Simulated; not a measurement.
**Run report: AlH3F2, molecular dynamics (part 1 of 5)**

The run: molecular dynamics of AlH3F2. Method and program: RKS CAM-B3LYP-D4/def2-SVP.

It belongs to a series of runs on one base structure; here: dynamics from the highest image of the converged band. Figures and captions count atoms from 1; the log counts them from 0 in places.

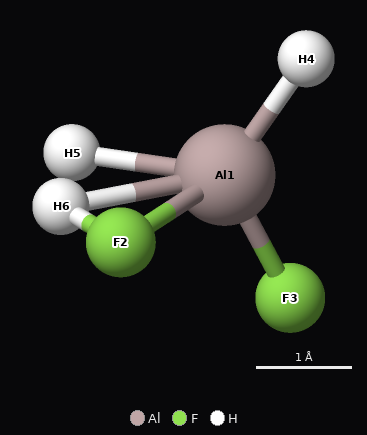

Figure 1. The starting structure (ball-and-stick view, seen at a tilt; atoms are numbered from 1 in the order of the input). Sticks mark near contacts.

### The input
```yaml
crystal:
  periodic: [false, false, false]
  atoms:
    - { symbol: Al, position_ang: [-0.017672, -0.335083, -0.087447] }
    - { symbol: F, position_ang: [0.047359, -0.074717, 1.806589] }
    - { symbol: F, position_ang: [1.451474, 0.141413, -0.693183] }
    - { symbol: H, position_ang: [-1.354014, 0.158171, -0.72771] }
    - { symbol: H, position_ang: [0.046785, -1.861343, 0.626889] }
    - { symbol: H, position_ang: [0.074468, -1.11194, 1.611063] }
basis:
  gaussian: { orbitals: def2-SVP }
hamiltonian:
  xc: cam_b3lyp
  dispersion: d4
md:
  timestep: 0.5
  n_steps: 200
  ensemble: nve
  temperature: 100.0
  initial_velocities: maxwell_boltzmann
  seed: 4823
```

Hardware: 1 thread of Arm Neoverse V1, 24 GiB of memory available, shared host.

Launched with:
```bash
dft run input.yaml --threads 1 --pin off --max-ram 2048MiB --backend cpu --events-out ev --progress --plain --runs-dir out
```

### The program's output
```
Engine: dft, aarch64-unknown-linux-gnu
Functional definition: CAM-B3LYP
  parameter alpha = 0.19
  parameter beta = 0.46
  parameter omega = 0.33/bohr
  parameter ac = 0.81
  exchange = (1 - alpha - beta)*b88_x + beta*b88_x_sr(omega) + alpha*exact_x + beta*exact_x_lr(omega)
  correlation = (1 - ac)*vwn5_c + ac*lyp_c
611 factors; integrals over basis functions are off by at most 3.6e-4 eV
205 factors; integrals over basis functions are off by at most 1.1e-6 eV
mean field evaluation 1: about -12070.9911 eV, gradient 4.1e1 eV
mean field evaluation 2: about -12068.9940 eV, gradient 5.7e1 eV
mean field evaluation 4: about -12073.7350 eV, gradient 1.5e0 eV
mean field evaluation 8: about -12073.7472 eV, gradient 2.2e-2 eV
mean field -12073.74720305 eV, -443.7020258322 hartree, gradient 3.0e-5 eV, S^2 0.000000; 0 other end points of the search recorded, 0 dependent functions left out
the calculation of the forces begins
reference -12073.74731081 eV, -443.7020297925 hartree; 17, 17 occupied and 44, 44 virtual orbitals, 611 factors
md step     0: t =     0.00 fs  T =   100.0 K  F+E_penalty+E_count = -12073.79965561 eV  E_kin = 0.051704 eV  conserved = -12073.74795161 eV  (23 SCF iters)
these checks for a lower state are left out or cut short: starts, cluster_reference, orbital_swaps, neighbouring_geometries, increment
611 factors; integrals over basis functions are off by at most 3.6e-4 eV
205 factors; integrals over basis functions are off by at most 1.1e-6 eV
mean field evaluation 16: about -12073.7458 eV, gradient 3.9e-1 eV
mean field -12073.74623946 eV, -443.7019904208 hartree, gradient 1.5e-5 eV, S^2 0.000000; 0 other end points of the search recorded, 0 dependent functions left out
the calculation of the forces begins
reference -12073.74634718 eV, -443.7019943796 hartree; 17, 17 occupied and 44, 44 virtual orbitals, 611 factors
md step     1: t =     0.50 fs  T =    98.2 K  F+E_penalty+E_count = -12073.79869769 eV  E_kin = 0.050750 eV  conserved = -12073.74794736 eV  (22 SCF iters)
[... from here on the SCF iterations and repeated set-up lines of each step are left out, up to the last step ...]
md step     2: t =     1.00 fs  T =    93.2 K  F+E_penalty+E_count = -12073.79613068 eV  E_kin = 0.048201 eV  conserved = -12073.74792986 eV  (22 SCF iters)
md step     3: t =     1.50 fs  T =    85.8 K  F+E_penalty+E_count = -12073.79224083 eV  E_kin = 0.044340 eV  conserved = -12073.74790101 eV  (22 SCF iters)
md step     4: t =     2.00 fs  T =    76.6 K  F+E_penalty+E_count = -12073.78749151 eV  E_kin = 0.039627 eV  conserved = -12073.74786460 eV  (22 SCF iters)
md step     5: t =     2.50 fs  T =    67.0 K  F+E_penalty+E_count = -12073.78246232 eV  E_kin = 0.034636 eV  conserved = -12073.74782618 eV  (22 SCF iters)
md step     6: t =     3.00 fs  T =    58.0 K  F+E_penalty+E_count = -12073.77776181 eV  E_kin = 0.029970 eV  conserved = -12073.74779206 eV  (22 SCF iters)
md step     7: t =     3.50 fs  T =    50.6 K  F+E_penalty+E_count = -12073.77392882 eV  E_kin = 0.026161 eV  conserved = -12073.74776802 eV  (22 SCF iters)
md step     8: t =     4.00 fs  T =    45.6 K  F+E_penalty+E_count = -12073.77134216 eV  E_kin = 0.023585 eV  conserved = -12073.74775737 eV  (22 SCF iters)
md step     9: t =     4.50 fs  T =    43.3 K  F+E_penalty+E_count = -12073.77016293 eV  E_kin = 0.022400 eV  conserved = -12073.74776291 eV  (22 SCF iters)
md step    10: t =     5.00 fs  T =    43.6 K  F+E_penalty+E_count = -12073.77031186 eV  E_kin = 0.022531 eV  conserved = -12073.74778100 eV  (22 SCF iters)
md step    11: t =     5.50 fs  T =    45.8 K  F+E_penalty+E_count = -12073.77150488 eV  E_kin = 0.023697 eV  conserved = -12073.74780776 eV  (22 SCF iters)
md step    12: t =     6.00 fs  T =    49.3 K  F+E_penalty+E_count = -12073.77331880 eV  E_kin = 0.025481 eV  conserved = -12073.74783742 eV  (22 SCF iters)
md step    13: t =     6.50 fs  T =    53.0 K  F+E_penalty+E_count = -12073.77528132 eV  E_kin = 0.027417 eV  conserved = -12073.74786427 eV  (22 SCF iters)
md step    14: t =     7.00 fs  T =    56.2 K  F+E_penalty+E_count = -12073.77696066 eV  E_kin = 0.029077 eV  conserved = -12073.74788373 eV  (22 SCF iters)
md step    15: t =     7.50 fs  T =    58.3 K  F+E_penalty+E_count = -12073.77803765 eV  E_kin = 0.030144 eV  conserved = -12073.74789324 eV  (22 SCF iters)
md step    16: t =     8.00 fs  T =    58.9 K  F+E_penalty+E_count = -12073.77834825 eV  E_kin = 0.030456 eV  conserved = -12073.74789200 eV  (22 SCF iters)
md step    17: t =     8.50 fs  T =    58.0 K  F+E_penalty+E_count = -12073.77789546 eV  E_kin = 0.030014 eV  conserved = -12073.74788165 eV  (22 SCF iters)
md step    18: t =     9.00 fs  T =    56.0 K  F+E_penalty+E_count = -12073.77683069 eV  E_kin = 0.028966 eV  conserved = -12073.74786431 eV  (22 SCF iters)
md step    19: t =     9.50 fs  T =    53.3 K  F+E_penalty+E_count = -12073.77541765 eV  E_kin = 0.027574 eV  conserved = -12073.74784316 eV  (23 SCF iters)
md step    20: t =    10.00 fs  T =    50.6 K  F+E_penalty+E_count = -12073.77398355 eV  E_kin = 0.026162 eV  conserved = -12073.74782138 eV  (24 SCF iters)
md step    21: t =    10.50 fs  T =    48.5 K  F+E_penalty+E_count = -12073.77286856 eV  E_kin = 0.025067 eV  conserved = -12073.74780190 eV  (22 SCF iters)
md step    22: t =    11.00 fs  T =    47.6 K  F+E_penalty+E_count = -12073.77237921 eV  E_kin = 0.024592 eV  conserved = -12073.74778702 eV  (21 SCF iters)
md step    23: t =    11.50 fs  T =    48.3 K  F+E_penalty+E_count = -12073.77275026 eV  E_kin = 0.024972 eV  conserved = -12073.74777846 eV  (21 SCF iters)
md step    24: t =    12.00 fs  T =    50.9 K  F+E_penalty+E_count = -12073.77411691 eV  E_kin = 0.026340 eV  conserved = -12073.74777719 eV  (22 SCF iters)
md step    25: t =    12.50 fs  T =    55.5 K  F+E_penalty+E_count = -12073.77649877 eV  E_kin = 0.028715 eV  conserved = -12073.74778345 eV  (22 SCF iters)
md step    26: t =    13.00 fs  T =    61.9 K  F+E_penalty+E_count = -12073.77979542 eV  E_kin = 0.031999 eV  conserved = -12073.74779681 eV  (22 SCF iters)
md step    27: t =    13.50 fs  T =    69.6 K  F+E_penalty+E_count = -12073.78379344 eV  E_kin = 0.035977 eV  conserved = -12073.74781616 eV  (22 SCF iters)
md step    28: t =    14.00 fs  T =    78.0 K  F+E_penalty+E_count = -12073.78818463 eV  E_kin = 0.040345 eV  conserved = -12073.74783975 eV  (22 SCF iters)
md step    29: t =    14.50 fs  T =    86.5 K  F+E_penalty+E_count = -12073.79259493 eV  E_kin = 0.044730 eV  conserved = -12073.74786518 eV  (22 SCF iters)
md step    30: t =    15.00 fs  T =    94.3 K  F+E_penalty+E_count = -12073.79662305 eV  E_kin = 0.048733 eV  conserved = -12073.74788958 eV  (22 SCF iters)
md step    31: t =    15.50 fs  T =   100.5 K  F+E_penalty+E_count = -12073.79988692 eV  E_kin = 0.051977 eV  conserved = -12073.74790978 eV  (22 SCF iters)
md step    32: t =    16.00 fs  T =   104.7 K  F+E_penalty+E_count = -12073.80207430 eV  E_kin = 0.054152 eV  conserved = -12073.74792260 eV  (22 SCF iters)
md step    33: t =    16.50 fs  T =   106.5 K  F+E_penalty+E_count = -12073.80299210 eV  E_kin = 0.055067 eV  conserved = -12073.74792529 eV  (22 SCF iters)
md step    34: t =    17.00 fs  T =   105.8 K  F+E_penalty+E_count = -12073.80260767 eV  E_kin = 0.054691 eV  conserved = -12073.74791675 eV  (22 SCF iters)
md step    35: t =    17.50 fs  T =   102.8 K  F+E_penalty+E_count = -12073.80107007 eV  E_kin = 0.053174 eV  conserved = -12073.74789655 eV  (22 SCF iters)
md step    36: t =    18.00 fs  T =    98.3 K  F+E_penalty+E_count = -12073.79870873 eV  E_kin = 0.050842 eV  conserved = -12073.74786695 eV  (22 SCF iters)
md step    37: t =    18.50 fs  T =    93.2 K  F+E_penalty+E_count = -12073.79599834 eV  E_kin = 0.048166 eV  conserved = -12073.74783202 eV  (22 SCF iters)
md step    38: t =    19.00 fs  T =    88.4 K  F+E_penalty+E_count = -12073.79349424 eV  E_kin = 0.045697 eV  conserved = -12073.74779732 eV  (22 SCF iters)
md step    39: t =    19.50 fs  T =    85.1 K  F+E_penalty+E_count = -12073.79174535 eV  E_kin = 0.043976 eV  conserved = -12073.74776886 eV  (22 SCF iters)
md step    40: t =    20.00 fs  T =    84.0 K  F+E_penalty+E_count = -12073.79120042 eV  E_kin = 0.043448 eV  conserved = -12073.74775203 eV  (22 SCF iters)
md step    41: t =    20.50 fs  T =    85.8 K  F+E_penalty+E_count = -12073.79212684 eV  E_kin = 0.044377 eV  conserved = -12073.74774966 eV  (22 SCF iters)
md step    42: t =    21.00 fs  T =    90.5 K  F+E_penalty+E_count = -12073.79456274 eV  E_kin = 0.046801 eV  conserved = -12073.74776222 eV  (24 SCF iters)
md step    43: t =    21.50 fs  T =    97.7 K  F+E_penalty+E_count = -12073.79831164 eV  E_kin = 0.050524 eV  conserved = -12073.74778715 eV  (22 SCF iters)
md step    44: t =    22.00 fs  T =   106.7 K  F+E_penalty+E_count = -12073.80298270 eV  E_kin = 0.055163 eV  conserved = -12073.74781957 eV  (22 SCF iters)
md step    45: t =    22.50 fs  T =   116.5 K  F+E_penalty+E_count = -12073.80806601 eV  E_kin = 0.060212 eV  conserved = -12073.74785364 eV  (22 SCF iters)
md step    46: t =    23.00 fs  T =   126.0 K  F+E_penalty+E_count = -12073.81302458 eV  E_kin = 0.065141 eV  conserved = -12073.74788349 eV  (22 SCF iters)
md step    47: t =    23.50 fs  T =   134.4 K  F+E_penalty+E_count = -12073.81738425 eV  E_kin = 0.069479 eV  conserved = -12073.74790484 eV  (22 SCF iters)
md step    48: t =    24.00 fs  T =   141.0 K  F+E_penalty+E_count = -12073.82080261 eV  E_kin = 0.072888 eV  conserved = -12073.74791508 eV  (25 SCF iters)
md step    49: t =    24.50 fs  T =   145.4 K  F+E_penalty+E_count = -12073.82310968 eV  E_kin = 0.075195 eV  conserved = -12073.74791421 eV  (25 SCF iters)
md step    50: t =    25.00 fs  T =   147.8 K  F+E_penalty+E_count = -12073.82431433 eV  E_kin = 0.076411 eV  conserved = -12073.74790327 eV  (25 SCF iters)
md step    51: t =    25.50 fs  T =   148.3 K  F+E_penalty+E_count = -12073.82458516 eV  E_kin = 0.076700 eV  conserved = -12073.74788496 eV  (25 SCF iters)
md step    52: t =    26.00 fs  T =   147.7 K  F+E_penalty+E_count = -12073.82420986 eV  E_kin = 0.076347 eV  conserved = -12073.74786248 eV  (25 SCF iters)
md step    53: t =    26.50 fs  T =   146.4 K  F+E_penalty+E_count = -12073.82354445 eV  E_kin = 0.075705 eV  conserved = -12073.74783910 eV  (25 SCF iters)
md step    54: t =    27.00 fs  T =   145.3 K  F+E_penalty+E_count = -12073.82296081 eV  E_kin = 0.075143 eV  conserved = -12073.74781785 eV  (25 SCF iters)
md step    55: t =    27.50 fs  T =   145.1 K  F+E_penalty+E_count = -12073.82279861 eV  E_kin = 0.074998 eV  conserved = -12073.74780106 eV  (25 SCF iters)
md step    56: t =    28.00 fs  T =   146.1 K  F+E_penalty+E_count = -12073.82332687 eV  E_kin = 0.075537 eV  conserved = -12073.74779035 eV  (25 SCF iters)
md step    57: t =    28.50 fs  T =   148.8 K  F+E_penalty+E_count = -12073.82471688 eV  E_kin = 0.076930 eV  conserved = -12073.74778663 eV  (25 SCF iters)
md step    58: t =    29.00 fs  T =   153.3 K  F+E_penalty+E_count = -12073.82702687 eV  E_kin = 0.079237 eV  conserved = -12073.74779016 eV  (25 SCF iters)
md step    59: t =    29.50 fs  T =   159.4 K  F+E_penalty+E_count = -12073.83019749 eV  E_kin = 0.082397 eV  conserved = -12073.74780062 eV  (25 SCF iters)
md step    60: t =    30.00 fs  T =   166.8 K  F+E_penalty+E_count = -12073.83405726 eV  E_kin = 0.086240 eV  conserved = -12073.74781715 eV  (25 SCF iters)
md step    61: t =    30.50 fs  T =   175.0 K  F+E_penalty+E_count = -12073.83833672 eV  E_kin = 0.090498 eV  conserved = -12073.74783838 eV  (25 SCF iters)
md step    62: t =    31.00 fs  T =   183.4 K  F+E_penalty+E_count = -12073.84269140 eV  E_kin = 0.094829 eV  conserved = -12073.74786236 eV  (24 SCF iters)
md step    63: t =    31.50 fs  T =   191.2 K  F+E_penalty+E_count = -12073.84673387 eV  E_kin = 0.098847 eV  conserved = -12073.74788661 eV  (25 SCF iters)
md step    64: t =    32.00 fs  T =   197.6 K  F+E_penalty+E_count = -12073.85007463 eV  E_kin = 0.102167 eV  conserved = -12073.74790799 eV  (25 SCF iters)
md step    65: t =    32.50 fs  T =   202.0 K  F+E_penalty+E_count = -12073.85237083 eV  E_kin = 0.104447 eV  conserved = -12073.74792354 eV  (25 SCF iters)
md step    66: t =    33.00 fs  T =   203.9 K  F+E_penalty+E_count = -12073.85337647 eV  E_kin = 0.105446 eV  conserved = -12073.74793016 eV  (25 SCF iters)
md step    67: t =    33.50 fs  T =   203.2 K  F+E_penalty+E_count = -12073.85298871 eV  E_kin = 0.105063 eV  conserved = -12073.74792577 eV  (25 SCF iters)
md step    68: t =    34.00 fs  T =   199.9 K  F+E_penalty+E_count = -12073.85127891 eV  E_kin = 0.103369 eV  conserved = -12073.74791025 eV  (25 SCF iters)
md step    69: t =    34.50 fs  T =   194.6 K  F+E_penalty+E_count = -12073.84849721 eV  E_kin = 0.100613 eV  conserved = -12073.74788465 eV  (25 SCF iters)
md step    70: t =    35.00 fs  T =   188.0 K  F+E_penalty+E_count = -12073.84504849 eV  E_kin = 0.097196 eV  conserved = -12073.74785277 eV  (25 SCF iters)
md step    71: t =    35.50 fs  T =   181.1 K  F+E_penalty+E_count = -12073.84143451 eV  E_kin = 0.093615 eV  conserved = -12073.74781972 eV  (25 SCF iters)
md step    72: t =    36.00 fs  T =   174.8 K  F+E_penalty+E_count = -12073.83817360 eV  E_kin = 0.090382 eV  conserved = -12073.74779120 eV  (25 SCF iters)
md step    73: t =    36.50 fs  T =   170.1 K  F+E_penalty+E_count = -12073.83571186 eV  E_kin = 0.087940 eV  conserved = -12073.74777221 eV  (25 SCF iters)
md step    74: t =    37.00 fs  T =   167.5 K  F+E_penalty+E_count = -12073.83434549 eV  E_kin = 0.086580 eV  conserved = -12073.74776592 eV  (24 SCF iters)
md step    75: t =    37.50 fs  T =   167.1 K  F+E_penalty+E_count = -12073.83417183 eV  E_kin = 0.086399 eV  conserved = -12073.74777291 eV  (25 SCF iters)
md step    76: t =    38.00 fs  T =   168.8 K  F+E_penalty+E_count = -12073.83508037 eV  E_kin = 0.087289 eV  conserved = -12073.74779115 eV  (25 SCF iters)
md step    77: t =    38.50 fs  T =   172.1 K  F+E_penalty+E_count = -12073.83678397 eV  E_kin = 0.088967 eV  conserved = -12073.74781660 eV  (25 SCF iters)
md step    78: t =    39.00 fs  T =   176.1 K  F+E_penalty+E_count = -12073.83888103 eV  E_kin = 0.091037 eV  conserved = -12073.74784433 eV  (25 SCF iters)
md step    79: t =    39.50 fs  T =   180.0 K  F+E_penalty+E_count = -12073.84093231 eV  E_kin = 0.093063 eV  conserved = -12073.74786955 eV  (25 SCF iters)
md step    80: t =    40.00 fs  T =   183.1 K  F+E_penalty+E_count = -12073.84253575 eV  E_kin = 0.094647 eV  conserved = -12073.74788853 eV  (25 SCF iters)
md step    81: t =    40.50 fs  T =   184.7 K  F+E_penalty+E_count = -12073.84338579 eV  E_kin = 0.095487 eV  conserved = -12073.74789877 eV  (25 SCF iters)
md step    82: t =    41.00 fs  T =   184.5 K  F+E_penalty+E_count = -12073.84331175 eV  E_kin = 0.095412 eV  conserved = -12073.74789990 eV  (24 SCF iters)
md step    83: t =    41.50 fs  T =   182.6 K  F+E_penalty+E_count = -12073.84229045 eV  E_kin = 0.094398 eV  conserved = -12073.74789214 eV  (25 SCF iters)
md step    84: t =    42.00 fs  T =   179.0 K  F+E_penalty+E_count = -12073.84044040 eV  E_kin = 0.092563 eV  conserved = -12073.74787715 eV  (25 SCF iters)
md step    85: t =    42.50 fs  T =   174.3 K  F+E_penalty+E_count = -12073.83799678 eV  E_kin = 0.090139 eV  conserved = -12073.74785729 eV  (25 SCF iters)
md step    86: t =    43.00 fs  T =   169.1 K  F+E_penalty+E_count = -12073.83527417 eV  E_kin = 0.087439 eV  conserved = -12073.74783536 eV  (25 SCF iters)
md step    87: t =    43.50 fs  T =   164.0 K  F+E_penalty+E_count = -12073.83262152 eV  E_kin = 0.084807 eV  conserved = -12073.74781436 eV  (25 SCF iters)
md step    88: t =    44.00 fs  T =   159.7 K  F+E_penalty+E_count = -12073.83037487 eV  E_kin = 0.082578 eV  conserved = -12073.74779689 eV  (25 SCF iters)
md step    89: t =    44.50 fs  T =   156.7 K  F+E_penalty+E_count = -12073.82881445 eV  E_kin = 0.081029 eV  conserved = -12073.74778501 eV  (25 SCF iters)
md step    90: t =    45.00 fs  T =   155.4 K  F+E_penalty+E_count = -12073.82813120 eV  E_kin = 0.080351 eV  conserved = -12073.74777994 eV  (25 SCF iters)
md step    91: t =    45.50 fs  T =   155.9 K  F+E_penalty+E_count = -12073.82840648 eV  E_kin = 0.080624 eV  conserved = -12073.74778198 eV  (25 SCF iters)
md step    92: t =    46.00 fs  T =   158.2 K  F+E_penalty+E_count = -12073.82960619 eV  E_kin = 0.081815 eV  conserved = -12073.74779087 eV  (25 SCF iters)
md step    93: t =    46.50 fs  T =   162.0 K  F+E_penalty+E_count = -12073.83158698 eV  E_kin = 0.083781 eV  conserved = -12073.74780556 eV  (25 SCF iters)
md step    94: t =    47.00 fs  T =   166.9 K  F+E_penalty+E_count = -12073.83411267 eV  E_kin = 0.086288 eV  conserved = -12073.74782471 eV  (25 SCF iters)
md step    95: t =    47.50 fs  T =   172.2 K  F+E_penalty+E_count = -12073.83687665 eV  E_kin = 0.089030 eV  conserved = -12073.74784671 eV  (25 SCF iters)
md step    96: t =    48.00 fs  T =   177.3 K  F+E_penalty+E_count = -12073.83952896 eV  E_kin = 0.091659 eV  conserved = -12073.74786958 eV  (25 SCF iters)
md step    97: t =    48.50 fs  T =   181.5 K  F+E_penalty+E_count = -12073.84170819 eV  E_kin = 0.093817 eV  conserved = -12073.74789113 eV  (25 SCF iters)
md step    98: t =    49.00 fs  T =   184.1 K  F+E_penalty+E_count = -12073.84307851 eV  E_kin = 0.095170 eV  conserved = -12073.74790866 eV  (25 SCF iters)
md step    99: t =    49.50 fs  T =   184.6 K  F+E_penalty+E_count = -12073.84337204 eV  E_kin = 0.095453 eV  conserved = -12073.74791926 eV  (25 SCF iters)
md step   100: t =    50.00 fs  T =   182.8 K  F+E_penalty+E_count = -12073.84243260 eV  E_kin = 0.094512 eV  conserved = -12073.74792066 eV  (25 SCF iters)
md step   101: t =    50.50 fs  T =   178.6 K  F+E_penalty+E_count = -12073.84025202 eV  E_kin = 0.092340 eV  conserved = -12073.74791177 eV  (25 SCF iters)
md step   102: t =    51.00 fs  T =   172.3 K  F+E_penalty+E_count = -12073.83698787 eV  E_kin = 0.089095 eV  conserved = -12073.74789260 eV  (24 SCF iters)
md step   103: t =    51.50 fs  T =   164.6 K  F+E_penalty+E_count = -12073.83295564 eV  E_kin = 0.085090 eV  conserved = -12073.74786586 eV  (25 SCF iters)
md step   104: t =    52.00 fs  T =   156.2 K  F+E_penalty+E_count = -12073.82858663 eV  E_kin = 0.080751 eV  conserved = -12073.74783592 eV  (25 SCF iters)
md step   105: t =    52.50 fs  T =   148.1 K  F+E_penalty+E_count = -12073.82435851 eV  E_kin = 0.076550 eV  conserved = -12073.74780812 eV  (25 SCF iters)
md step   106: t =    53.00 fs  T =   141.0 K  F+E_penalty+E_count = -12073.82071061 eV  E_kin = 0.072923 eV  conserved = -12073.74778781 eV  (25 SCF iters)
md step   107: t =    53.50 fs  T =   135.7 K  F+E_penalty+E_count = -12073.81796177 eV  E_kin = 0.070183 eV  conserved = -12073.74777856 eV  (25 SCF iters)
md step   108: t =    54.00 fs  T =   132.4 K  F+E_penalty+E_count = -12073.81625221 eV  E_kin = 0.068470 eV  conserved = -12073.74778219 eV  (25 SCF iters)
md step   109: t =    54.50 fs  T =   131.0 K  F+E_penalty+E_count = -12073.81552028 eV  E_kin = 0.067723 eV  conserved = -12073.74779733 eV  (25 SCF iters)
md step   110: t =    55.00 fs  T =   130.9 K  F+E_penalty+E_count = -12073.81552194 eV  E_kin = 0.067701 eV  conserved = -12073.74782056 eV  (25 SCF iters)
md step   111: t =    55.50 fs  T =   131.6 K  F+E_penalty+E_count = -12073.81588372 eV  E_kin = 0.068036 eV  conserved = -12073.74784723 eV  (25 SCF iters)
md step   112: t =    56.00 fs  T =   132.1 K  F+E_penalty+E_count = -12073.81617558 eV  E_kin = 0.068303 eV  conserved = -12073.74787255 eV  (25 SCF iters)
```

The CAM-B3LYP-D4/def2-SVP dynamics run behind this (6 atoms in its input) took 5 min of wall time on one thread of Arm Neoverse V1. The machine was shared with other jobs. The program was a development build.
